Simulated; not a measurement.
Run report: WH6ClOF, molecular dynamics (part 1 of 4)

WH6ClOF, computed with RKS B3LYP/def2-SVP.

It belongs to a series of runs on one base structure; here: dynamics from the highest image of the converged band.

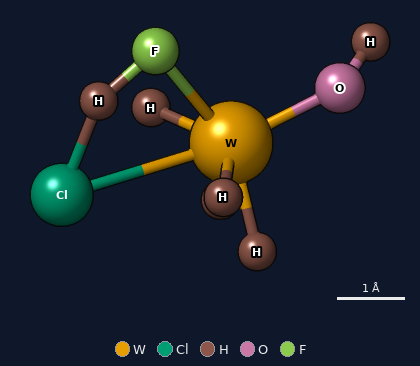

*The structure as given in the input (ball-and-stick view, seen at a tilt). Sticks mark near contacts.*

Bond lengths as drawn: Cl–H 1.60 Å, Cl–W 2.75 Å, F–H 1.14 Å, F–W 2.16 Å, H–O 0.97 Å, H–W 1.68 Å and O–W 1.84 Å.

**Input file**
```yaml
crystal:
  periodic: [false, false, false]
  atoms:
    - { symbol: W, position_ang: [0.221829, 0.165035, -0.171999] }
    - { symbol: Cl, position_ang: [0.076763, 0.411834, 2.562297] }
    - { symbol: H, position_ang: [1.251058, -0.844883, 0.683198] }
    - { symbol: H, position_ang: [-0.793798, 1.391958, 0.368335] }
    - { symbol: H, position_ang: [-1.427237, -0.176488, -0.195928] }
    - { symbol: H, position_ang: [-0.294438, -1.420459, 0.037046] }
    - { symbol: O, position_ang: [0.66915, 0.224904, -1.954857] }
    - { symbol: H, position_ang: [0.549568, 0.748514, -2.760206] }
    - { symbol: F, position_ang: [1.591955, 1.565567, 0.743305] }
    - { symbol: H, position_ang: [1.137351, 1.283319, 1.745608] }
basis:
  gaussian: { orbitals: def2-SVP }
hamiltonian:
  xc: b3lyp
md:
  timestep: 0.5
  n_steps: 189
  ensemble: nve
  temperature: 300.0
  initial_velocities: maxwell_boltzmann
  seed: 11943
```

Hardware: 2 threads of Arm Neoverse V1, 24 GiB of memory available, shared host.

Launch command:
```bash
dft run input.yaml --threads 2 --pin off --max-ram 3072MiB --backend cpu --events-out ev --progress --plain --runs-dir out
```

**The program's output**
```
Engine: dft, aarch64-unknown-linux-gnu
Functional definition: B3LYP
  parameter a0 = 0.2
  parameter ax = 0.72
  parameter ac = 0.81
  exchange = (1 - a0 - ax)*slater_x + ax*b88_x + a0*exact_x
  correlation = (1 - ac)*vwn_rpa_c + ac*lyp_c
1133 factors; integrals over basis functions are off by at most 4.0e-4 eV
mean field evaluation 1: about -19198.7591 eV, gradient 5.4e1 eV
mean field evaluation 2: about -19169.5851 eV, gradient 1.4e2 eV
mean field evaluation 4: about -19203.6505 eV, gradient 7.8e0 eV
mean field evaluation 8: about -19203.8068 eV, gradient 7.5e-1 eV
mean field evaluation 16: about -19203.8081 eV, gradient 1.4e-4 eV
mean field -19203.80814544 eV, -705.7269325364 hartree, gradient 3.4e-5 eV, S^2 0.000000; 0 other end points of the search recorded, 0 dependent functions left out
the calculation of the forces begins
reference -19203.80845008 eV, -705.7269437314 hartree; 27, 27 occupied and 81, 81 virtual orbitals, 1133 factors
md step     0: t =     0.00 fs  T =   300.0 K  F+E_penalty+E_count = -19203.80814544 eV  E_kin = 0.310224 eV  conserved = -19203.49792145 eV  (31 SCF iters)
these checks for a lower state are left out or cut short: starts, cluster_reference, orbital_swaps, neighbouring_geometries, increment
1133 factors; integrals over basis functions are off by at most 4.3e-4 eV
mean field -19203.80376128 eV, -705.7267714213 hartree, gradient 1.3e-5 eV, S^2 0.000000; 0 other end points of the search recorded, 0 dependent functions left out
the calculation of the forces begins
reference -19203.80406594 eV, -705.7267826173 hartree; 27, 27 occupied and 81, 81 virtual orbitals, 1133 factors
md step     1: t =     0.50 fs  T =   295.8 K  F+E_penalty+E_count = -19203.80376128 eV  E_kin = 0.305874 eV  conserved = -19203.49788717 eV  (35 SCF iters)
[... from here on the SCF iterations and repeated set-up lines of each step are left out, up to the last step ...]
md step     2: t =     1.00 fs  T =   283.9 K  F+E_penalty+E_count = -19203.79132967 eV  E_kin = 0.293551 eV  conserved = -19203.49777869 eV  (35 SCF iters)
md step     3: t =     1.50 fs  T =   265.9 K  F+E_penalty+E_count = -19203.77258302 eV  E_kin = 0.274962 eV  conserved = -19203.49762131 eV  (35 SCF iters)
md step     4: t =     2.00 fs  T =   244.3 K  F+E_penalty+E_count = -19203.75002787 eV  E_kin = 0.252579 eV  conserved = -19203.49744856 eV  (35 SCF iters)
md step     5: t =     2.50 fs  T =   221.6 K  F+E_penalty+E_count = -19203.72641619 eV  E_kin = 0.229124 eV  conserved = -19203.49729220 eV  (35 SCF iters)
md step     6: t =     3.00 fs  T =   200.3 K  F+E_penalty+E_count = -19203.70425175 eV  E_kin = 0.207079 eV  conserved = -19203.49717305 eV  (35 SCF iters)
md step     7: t =     3.50 fs  T =   182.2 K  F+E_penalty+E_count = -19203.68545882 eV  E_kin = 0.188358 eV  conserved = -19203.49710053 eV  (35 SCF iters)
md step     8: t =     4.00 fs  T =   168.4 K  F+E_penalty+E_count = -19203.67123057 eV  E_kin = 0.174155 eV  conserved = -19203.49707524 eV  (36 SCF iters)
md step     9: t =     4.50 fs  T =   159.5 K  F+E_penalty+E_count = -19203.66200842 eV  E_kin = 0.164915 eV  conserved = -19203.49709372 eV  (36 SCF iters)
md step    10: t =     5.00 fs  T =   155.1 K  F+E_penalty+E_count = -19203.65753003 eV  E_kin = 0.160380 eV  conserved = -19203.49715035 eV  (36 SCF iters)
md step    11: t =     5.50 fs  T =   154.4 K  F+E_penalty+E_count = -19203.65691714 eV  E_kin = 0.159681 eV  conserved = -19203.49723638 eV  (35 SCF iters)
md step    12: t =     6.00 fs  T =   156.1 K  F+E_penalty+E_count = -19203.65880455 eV  E_kin = 0.161464 eV  conserved = -19203.49734085 eV  (35 SCF iters)
md step    13: t =     6.50 fs  T =   158.7 K  F+E_penalty+E_count = -19203.66151136 eV  E_kin = 0.164061 eV  conserved = -19203.49745023 eV  (35 SCF iters)
md step    14: t =     7.00 fs  T =   160.2 K  F+E_penalty+E_count = -19203.66325762 eV  E_kin = 0.165709 eV  conserved = -19203.49754874 eV  (34 SCF iters)
md step    15: t =     7.50 fs  T =   159.4 K  F+E_penalty+E_count = -19203.66242210 eV  E_kin = 0.164803 eV  conserved = -19203.49761918 eV  (35 SCF iters)
md step    16: t =     8.00 fs  T =   154.9 K  F+E_penalty+E_count = -19203.65782653 eV  E_kin = 0.160181 eV  conserved = -19203.49764515 eV  (35 SCF iters)
md step    17: t =     8.50 fs  T =   146.4 K  F+E_penalty+E_count = -19203.64900700 eV  E_kin = 0.151392 eV  conserved = -19203.49761458 eV  (31 SCF iters)
md step    18: t =     9.00 fs  T =   134.3 K  F+E_penalty+E_count = -19203.63640306 eV  E_kin = 0.138877 eV  conserved = -19203.49752650 eV  (35 SCF iters)
md step    19: t =     9.50 fs  T =   119.9 K  F+E_penalty+E_count = -19203.62137091 eV  E_kin = 0.123976 eV  conserved = -19203.49739484 eV  (35 SCF iters)
md step    20: t =    10.00 fs  T =   105.1 K  F+E_penalty+E_count = -19203.60596144 eV  E_kin = 0.108715 eV  conserved = -19203.49724685 eV  (35 SCF iters)
md step    21: t =    10.50 fs  T =    92.2 K  F+E_penalty+E_count = -19203.59249034 eV  E_kin = 0.095376 eV  conserved = -19203.49711470 eV  (35 SCF iters)
md step    22: t =    11.00 fs  T =    83.2 K  F+E_penalty+E_count = -19203.58303523 eV  E_kin = 0.086011 eV  conserved = -19203.49702389 eV  (35 SCF iters)
md step    23: t =    11.50 fs  T =    79.4 K  F+E_penalty+E_count = -19203.57904016 eV  E_kin = 0.082056 eV  conserved = -19203.49698422 eV  (35 SCF iters)
md step    24: t =    12.00 fs  T =    81.4 K  F+E_penalty+E_count = -19203.58115212 eV  E_kin = 0.084161 eV  conserved = -19203.49699119 eV  (36 SCF iters)
md step    25: t =    12.50 fs  T =    89.2 K  F+E_penalty+E_count = -19203.58927667 eV  E_kin = 0.092242 eV  conserved = -19203.49703436 eV  (36 SCF iters)
md step    26: t =    13.00 fs  T =   102.2 K  F+E_penalty+E_count = -19203.60273784 eV  E_kin = 0.105633 eV  conserved = -19203.49710446 eV  (36 SCF iters)
md step    27: t =    13.50 fs  T =   119.2 K  F+E_penalty+E_count = -19203.62042463 eV  E_kin = 0.123228 eV  conserved = -19203.49719665 eV  (36 SCF iters)
md step    28: t =    14.00 fs  T =   138.8 K  F+E_penalty+E_count = -19203.64087200 eV  E_kin = 0.143563 eV  conserved = -19203.49730870 eV  (35 SCF iters)
md step    29: t =    14.50 fs  T =   159.4 K  F+E_penalty+E_count = -19203.66230269 eV  E_kin = 0.164866 eV  conserved = -19203.49743661 eV  (35 SCF iters)
md step    30: t =    15.00 fs  T =   179.0 K  F+E_penalty+E_count = -19203.68269451 eV  E_kin = 0.185123 eV  conserved = -19203.49757184 eV  (35 SCF iters)
md step    31: t =    15.50 fs  T =   195.6 K  F+E_penalty+E_count = -19203.69992588 eV  E_kin = 0.202228 eV  conserved = -19203.49769768 eV  (35 SCF iters)
md step    32: t =    16.00 fs  T =   207.2 K  F+E_penalty+E_count = -19203.71203137 eV  E_kin = 0.214238 eV  conserved = -19203.49779304 eV  (35 SCF iters)
md step    33: t =    16.50 fs  T =   212.5 K  F+E_penalty+E_count = -19203.71753973 eV  E_kin = 0.219705 eV  conserved = -19203.49783522 eV  (35 SCF iters)
md step    34: t =    17.00 fs  T =   210.8 K  F+E_penalty+E_count = -19203.71583337 eV  E_kin = 0.218027 eV  conserved = -19203.49780655 eV  (35 SCF iters)
md step    35: t =    17.50 fs  T =   202.8 K  F+E_penalty+E_count = -19203.70741711 eV  E_kin = 0.209714 eV  conserved = -19203.49770329 eV  (31 SCF iters)
md step    36: t =    18.00 fs  T =   189.9 K  F+E_penalty+E_count = -19203.69396377 eV  E_kin = 0.196422 eV  conserved = -19203.49754205 eV  (36 SCF iters)
md step    37: t =    18.50 fs  T =   174.7 K  F+E_penalty+E_count = -19203.67804259 eV  E_kin = 0.180683 eV  conserved = -19203.49735928 eV  (36 SCF iters)
md step    38: t =    19.00 fs  T =   159.9 K  F+E_penalty+E_count = -19203.66254741 eV  E_kin = 0.165347 eV  conserved = -19203.49720058 eV  (36 SCF iters)
md step    39: t =    19.50 fs  T =   147.8 K  F+E_penalty+E_count = -19203.64998925 eV  E_kin = 0.152885 eV  conserved = -19203.49710437 eV  (37 SCF iters)
md step    40: t =    20.00 fs  T =   140.0 K  F+E_penalty+E_count = -19203.64190626 eV  E_kin = 0.144819 eV  conserved = -19203.49708711 eV  (36 SCF iters)
md step    41: t =    20.50 fs  T =   136.8 K  F+E_penalty+E_count = -19203.63860620 eV  E_kin = 0.141466 eV  conserved = -19203.49714037 eV  (36 SCF iters)
md step    42: t =    21.00 fs  T =   137.4 K  F+E_penalty+E_count = -19203.63929267 eV  E_kin = 0.142054 eV  conserved = -19203.49723852 eV  (35 SCF iters)
md step    43: t =    21.50 fs  T =   140.3 K  F+E_penalty+E_count = -19203.64245712 eV  E_kin = 0.145106 eV  conserved = -19203.49735142 eV  (36 SCF iters)
md step    44: t =    22.00 fs  T =   144.0 K  F+E_penalty+E_count = -19203.64634133 eV  E_kin = 0.148886 eV  conserved = -19203.49745562 eV  (35 SCF iters)
md step    45: t =    22.50 fs  T =   146.8 K  F+E_penalty+E_count = -19203.64930677 eV  E_kin = 0.151770 eV  conserved = -19203.49753727 eV  (35 SCF iters)
md step    46: t =    23.00 fs  T =   147.4 K  F+E_penalty+E_count = -19203.65004976 eV  E_kin = 0.152458 eV  conserved = -19203.49759205 eV  (35 SCF iters)
md step    47: t =    23.50 fs  T =   145.1 K  F+E_penalty+E_count = -19203.64767854 eV  E_kin = 0.150059 eV  conserved = -19203.49761996 eV  (35 SCF iters)
md step    48: t =    24.00 fs  T =   139.4 K  F+E_penalty+E_count = -19203.64172176 eV  E_kin = 0.144101 eV  conserved = -19203.49762114 eV  (35 SCF iters)
md step    49: t =    24.50 fs  T =   130.1 K  F+E_penalty+E_count = -19203.63213432 eV  E_kin = 0.134541 eV  conserved = -19203.49759331 eV  (35 SCF iters)
md step    50: t =    25.00 fs  T =   117.8 K  F+E_penalty+E_count = -19203.61933849 eV  E_kin = 0.121806 eV  conserved = -19203.49753233 eV  (35 SCF iters)
md step    51: t =    25.50 fs  T =   103.3 K  F+E_penalty+E_count = -19203.60429040 eV  E_kin = 0.106854 eV  conserved = -19203.49743603 eV  (35 SCF iters)
md step    52: t =    26.00 fs  T =    88.2 K  F+E_penalty+E_count = -19203.58851205 eV  E_kin = 0.091203 eV  conserved = -19203.49730955 eV  (35 SCF iters)
md step    53: t =    26.50 fs  T =    74.3 K  F+E_penalty+E_count = -19203.57400256 eV  E_kin = 0.076833 eV  conserved = -19203.49716983 eV  (31 SCF iters)
md step    54: t =    27.00 fs  T =    63.7 K  F+E_penalty+E_count = -19203.56296313 eV  E_kin = 0.065918 eV  conserved = -19203.49704518 eV  (35 SCF iters)
md step    55: t =    27.50 fs  T =    58.4 K  F+E_penalty+E_count = -19203.55735307 eV  E_kin = 0.060387 eV  conserved = -19203.49696645 eV  (34 SCF iters)
md step    56: t =    28.00 fs  T =    59.4 K  F+E_penalty+E_count = -19203.55840962 eV  E_kin = 0.061455 eV  conserved = -19203.49695445 eV  (36 SCF iters)
md step    57: t =    28.50 fs  T =    67.0 K  F+E_penalty+E_count = -19203.56632640 eV  E_kin = 0.069316 eV  conserved = -19203.49701030 eV  (36 SCF iters)
md step    58: t =    29.00 fs  T =    80.4 K  F+E_penalty+E_count = -19203.58023440 eV  E_kin = 0.083119 eV  conserved = -19203.49711584 eV  (35 SCF iters)
md step    59: t =    29.50 fs  T =    97.9 K  F+E_penalty+E_count = -19203.59847953 eV  E_kin = 0.101236 eV  conserved = -19203.49724359 eV  (35 SCF iters)
md step    60: t =    30.00 fs  T =   117.7 K  F+E_penalty+E_count = -19203.61904817 eV  E_kin = 0.121679 eV  conserved = -19203.49736912 eV  (35 SCF iters)
md step    61: t =    30.50 fs  T =   137.8 K  F+E_penalty+E_count = -19203.63995261 eV  E_kin = 0.142474 eV  conserved = -19203.49747812 eV  (35 SCF iters)
md step    62: t =    31.00 fs  T =   156.6 K  F+E_penalty+E_count = -19203.65946150 eV  E_kin = 0.161895 eV  conserved = -19203.49756678 eV  (35 SCF iters)
md step    63: t =    31.50 fs  T =   172.6 K  F+E_penalty+E_count = -19203.67616972 eV  E_kin = 0.178533 eV  conserved = -19203.49763654 eV  (35 SCF iters)
md step    64: t =    32.00 fs  T =   185.0 K  F+E_penalty+E_count = -19203.68898290 eV  E_kin = 0.191295 eV  conserved = -19203.49768824 eV  (35 SCF iters)
md step    65: t =    32.50 fs  T =   192.8 K  F+E_penalty+E_count = -19203.69710837 eV  E_kin = 0.199391 eV  conserved = -19203.49771781 eV  (35 SCF iters)
md step    66: t =    33.00 fs  T =   195.7 K  F+E_penalty+E_count = -19203.70011853 eV  E_kin = 0.202403 eV  conserved = -19203.49771573 eV  (35 SCF iters)
md step    67: t =    33.50 fs  T =   193.8 K  F+E_penalty+E_count = -19203.69809744 eV  E_kin = 0.200427 eV  conserved = -19203.49766997 eV  (35 SCF iters)
md step    68: t =    34.00 fs  T =   187.8 K  F+E_penalty+E_count = -19203.69182197 eV  E_kin = 0.194250 eV  conserved = -19203.49757240 eV  (35 SCF iters)
md step    69: t =    34.50 fs  T =   179.3 K  F+E_penalty+E_count = -19203.68287481 eV  E_kin = 0.185447 eV  conserved = -19203.49742745 eV  (35 SCF iters)
md step    70: t =    35.00 fs  T =   170.5 K  F+E_penalty+E_count = -19203.67356228 eV  E_kin = 0.176304 eV  conserved = -19203.49725829 eV  (35 SCF iters)
md step    71: t =    35.50 fs  T =   163.9 K  F+E_penalty+E_count = -19203.66654925 eV  E_kin = 0.169445 eV  conserved = -19203.49710428 eV  (32 SCF iters)
md step    72: t =    36.00 fs  T =   161.7 K  F+E_penalty+E_count = -19203.66424451 eV  E_kin = 0.167234 eV  conserved = -19203.49701039 eV  (35 SCF iters)
md step    73: t =    36.50 fs  T =   165.5 K  F+E_penalty+E_count = -19203.66811492 eV  E_kin = 0.171107 eV  conserved = -19203.49700833 eV  (36 SCF iters)
md step    74: t =    37.00 fs  T =   175.1 K  F+E_penalty+E_count = -19203.67820483 eV  E_kin = 0.181103 eV  conserved = -19203.49710208 eV  (36 SCF iters)
md step    75: t =    37.50 fs  T =   189.4 K  F+E_penalty+E_count = -19203.69307796 eV  E_kin = 0.195811 eV  conserved = -19203.49726674 eV  (34 SCF iters)
md step    76: t =    38.00 fs  T =   205.7 K  F+E_penalty+E_count = -19203.71020564 eV  E_kin = 0.212747 eV  conserved = -19203.49745896 eV  (34 SCF iters)
md step    77: t =    38.50 fs  T =   221.4 K  F+E_penalty+E_count = -19203.72663111 eV  E_kin = 0.228996 eV  conserved = -19203.49763485 eV  (34 SCF iters)
md step    78: t =    39.00 fs  T =   233.9 K  F+E_penalty+E_count = -19203.73965045 eV  E_kin = 0.241888 eV  conserved = -19203.49776235 eV  (33 SCF iters)
md step    79: t =    39.50 fs  T =   241.3 K  F+E_penalty+E_count = -19203.74731681 eV  E_kin = 0.249492 eV  conserved = -19203.49782489 eV  (34 SCF iters)
md step    80: t =    40.00 fs  T =   242.6 K  F+E_penalty+E_count = -19203.74870021 eV  E_kin = 0.250881 eV  conserved = -19203.49781970 eV  (33 SCF iters)
md step    81: t =    40.50 fs  T =   238.1 K  F+E_penalty+E_count = -19203.74392969 eV  E_kin = 0.246176 eV  conserved = -19203.49775382 eV  (35 SCF iters)
md step    82: t =    41.00 fs  T =   228.6 K  F+E_penalty+E_count = -19203.73407712 eV  E_kin = 0.236436 eV  conserved = -19203.49764119 eV  (35 SCF iters)
md step    83: t =    41.50 fs  T =   216.1 K  F+E_penalty+E_count = -19203.72093028 eV  E_kin = 0.223429 eV  conserved = -19203.49750113 eV  (35 SCF iters)
md step    84: t =    42.00 fs  T =   202.4 K  F+E_penalty+E_count = -19203.70668832 eV  E_kin = 0.209333 eV  conserved = -19203.49735573 eV  (35 SCF iters)
md step    85: t =    42.50 fs  T =   189.9 K  F+E_penalty+E_count = -19203.69362259 eV  E_kin = 0.196397 eV  conserved = -19203.49722567 eV  (35 SCF iters)
md step    86: t =    43.00 fs  T =   180.5 K  F+E_penalty+E_count = -19203.68376034 eV  E_kin = 0.186634 eV  conserved = -19203.49712678 eV  (35 SCF iters)
md step    87: t =    43.50 fs  T =   175.6 K  F+E_penalty+E_count = -19203.67863982 eV  E_kin = 0.181571 eV  conserved = -19203.49706884 eV  (35 SCF iters)
md step    88: t =    44.00 fs  T =   176.1 K  F+E_penalty+E_count = -19203.67915028 eV  E_kin = 0.182093 eV  conserved = -19203.49705754 eV  (35 SCF iters)
md step    89: t =    44.50 fs  T =   182.1 K  F+E_penalty+E_count = -19203.68544015 eV  E_kin = 0.188346 eV  conserved = -19203.49709429 eV  (35 SCF iters)
md step    90: t =    45.00 fs  T =   193.1 K  F+E_penalty+E_count = -19203.69689564 eV  E_kin = 0.199722 eV  conserved = -19203.49717378 eV  (32 SCF iters)
md step    91: t =    45.50 fs  T =   207.9 K  F+E_penalty+E_count = -19203.71222990 eV  E_kin = 0.214949 eV  conserved = -19203.49728134 eV  (35 SCF iters)
md step    92: t =    46.00 fs  T =   224.7 K  F+E_penalty+E_count = -19203.72972007 eV  E_kin = 0.232325 eV  conserved = -19203.49739467 eV  (35 SCF iters)
md step    93: t =    46.50 fs  T =   241.8 K  F+E_penalty+E_count = -19203.74755959 eV  E_kin = 0.250068 eV  conserved = -19203.49749190 eV  (35 SCF iters)
md step    94: t =    47.00 fs  T =   257.9 K  F+E_penalty+E_count = -19203.76420727 eV  E_kin = 0.266648 eV  conserved = -19203.49755919 eV  (35 SCF iters)
md step    95: t =    47.50 fs  T =   271.8 K  F+E_penalty+E_count = -19203.77860701 eV  E_kin = 0.281012 eV  conserved = -19203.49759500 eV  (35 SCF iters)
md step    96: t =    48.00 fs  T =   283.0 K  F+E_penalty+E_count = -19203.79021781 eV  E_kin = 0.292611 eV  conserved = -19203.49760700 eV  (35 SCF iters)
md step    97: t =    48.50 fs  T =   291.4 K  F+E_penalty+E_count = -19203.79889443 eV  E_kin = 0.301288 eV  conserved = -19203.49760596 eV  (35 SCF iters)
md step    98: t =    49.00 fs  T =   297.0 K  F+E_penalty+E_count = -19203.80471560 eV  E_kin = 0.307116 eV  conserved = -19203.49759941 eV  (35 SCF iters)
md step    99: t =    49.50 fs  T =   300.0 K  F+E_penalty+E_count = -19203.80785783 eV  E_kin = 0.310270 eV  conserved = -19203.49758816 eV  (33 SCF iters)
md step   100: t =    50.00 fs  T =   300.8 K  F+E_penalty+E_count = -19203.80857075 eV  E_kin = 0.311004 eV  conserved = -19203.49756720 eV  (34 SCF iters)
md step   101: t =    50.50 fs  T =   299.5 K  F+E_penalty+E_count = -19203.80724888 eV  E_kin = 0.309720 eV  conserved = -19203.49752906 eV  (34 SCF iters)
md step   102: t =    51.00 fs  T =   297.0 K  F+E_penalty+E_count = -19203.80454161 eV  E_kin = 0.307072 eV  conserved = -19203.49746999 eV  (33 SCF iters)
md step   103: t =    51.50 fs  T =   294.0 K  F+E_penalty+E_count = -19203.80140615 eV  E_kin = 0.304010 eV  conserved = -19203.49739665 eV  (35 SCF iters)
md step   104: t =    52.00 fs  T =   291.7 K  F+E_penalty+E_count = -19203.79900824 eV  E_kin = 0.301680 eV  conserved = -19203.49732797 eV  (35 SCF iters)
```

Time and hardware: the B3LYP/def2-SVP dynamics run behind this (10 atoms in its input) needed 11 min on 2 threads of Arm Neoverse V1. The machine was shared, and the program was a development build.
